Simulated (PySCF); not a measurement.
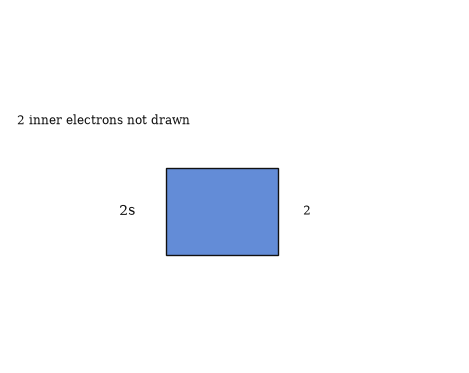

Fig. 1: The outer shells of the nominal configuration: a box for each of the 2l + 1 orbitals, shaded by the share of the shell that is filled, with the electron count at the right.

# N³⁺: atomic calculation

System: N³⁺, configuration 1s2 2s2, multiplicity 1.
Method: unrestricted B97-3, def2-QZVPPD, non-relativistic, point nucleus (PySCF).

Key numbers:

- outcome: converged
- total energy: −51.192703 hartree
- kinetic energy: 51.084056 hartree
- static polarisability: 2.12 bohr³
- C₆ of the like pair: 2.09 hartree bohr⁶
- SCF iterations: 4
- hardware: 1 CPU thread, shared host

The input:
```python
from pyscf import gto, scf, dft, mp, cc
import basis_set_exchange as bse
mol = gto.M(atom="N 0 0 0", charge=3, spin=0, symmetry="D2h",
            basis=gto.basis.parse(bse.get_basis("def2-QZVPPD", elements=["N"], fmt="nwchem", header=False)))
mf = dft.UKS(mol, xc="HYB_GGA_XC_B97_3")
mf.irrep_nelec = {'Ag': (2, 2)}
mf.kernel()
```

The script is an equivalent of what the driver set up; the driver started from orbitals of its own, so the log can be shorter than this script's would be, and it computed the properties (radii, ⟨L²⟩, response) afterwards. It held the occupations shell by shell, which the script's counts by irreducible representation don't always enforce.

Launched within a batch (the task file carries these settings):
```bash
OMP_NUM_THREADS=1 python <driver script> TASK.json OUT
```

The program's output (extracts):
```
damping factor = 0
level_shift factor = 0
DIIS = <class 'pyscf.scf.diis.CDIIS'>
diis_start_cycle = 1
diis_space = 10
diis_damp = 0
SCF conv_tol = 1e-09
SCF conv_tol_grad = None
number electrons alpha = 2  beta = 2
XC functionals = HYB_GGA_XC_B97_3
    T. W. Keal and D. J. Tozer.,  J. Chem. Phys. 123, 121103 (2005)
cycle= 1 E= -51.1927024293708  delta_E= -0.00157  |g|= 0.00518  |ddm|= 0.0525
cycle= 2 E= -51.1927031244069  delta_E= -6.95e-07  |g|= 0.000123  |ddm|= 0.00181
cycle= 3 E= -51.1927031255788  delta_E= -1.17e-09  |g|= 8.07e-06  |ddm|= 7.33e-05
cycle= 4 E= -51.1927031255822  delta_E= -3.33e-12  |g|= 2.3e-07  |ddm|= 3.52e-06
converged SCF energy = -51.1927031255822  <S^2> = -1.7763568e-15  2S+1 = 1
```

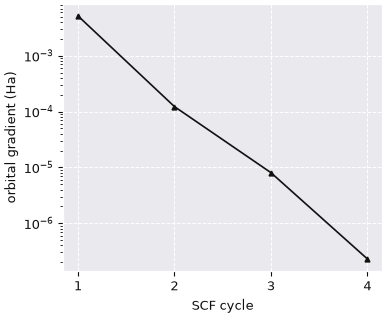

Fig. 2: Convergence: orbital gradient against the SCF cycle. The residual falls at every step. It goes from 0.0052 to 2.3×10⁻⁷ in 4 steps.

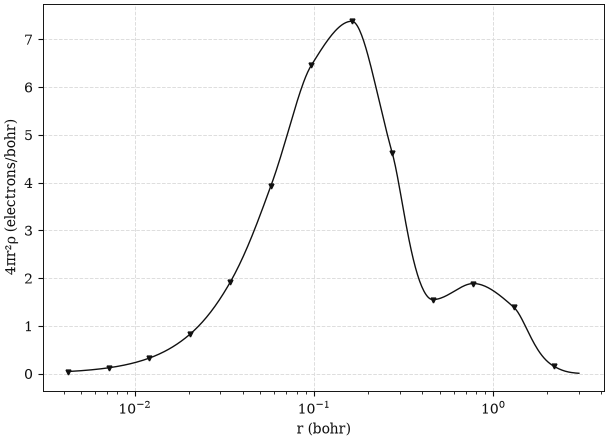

Fig. 3: Spherically averaged radial density 4πr²ρ of the mean field; markers are the stored points, which are sparse, and the line is a monotone interpolation between them. The largest stored value is 7.38 electrons/bohr at r = 0.16 bohr. Root-mean-square radii of the shells: 1s 0.265, 2s 1.20 bohr.
